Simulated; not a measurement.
# Honeycomb GeSe bilayer, like faces together from above and from the side

Honeycomb GeSe bilayer, like faces together; a = 3.715 Å in the plane. Cell and atoms were relaxed with PBE with D3(BJ) dispersion.

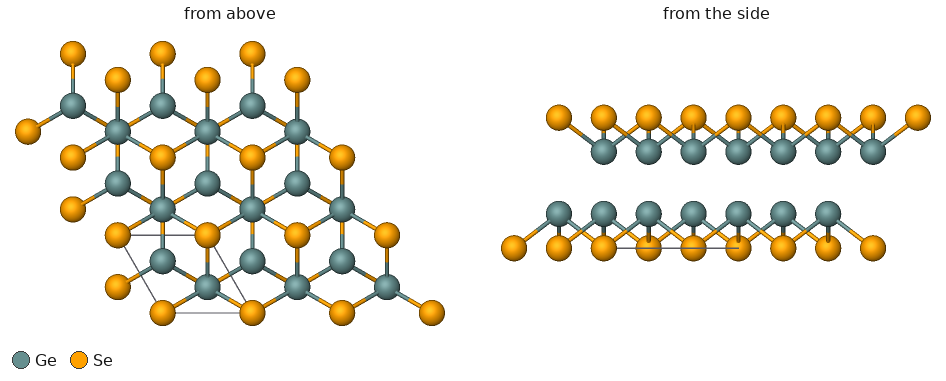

Two layers lie on one another. The gap between them, from the highest nuclei of one to the lowest of the next, measures 2.57 Å, and no bonds cross it. The closest atoms on its two sides are 3.35 Å apart. Around each Ge lie three Se, 2.57 Å away.

Run time: 58 s on 4 threads of Arm Neoverse V1, shared host (cell relaxation, PBE-D3(BJ), GeSe, 4 atoms, k-mesh 12×12×1, cutoff 420 eV).
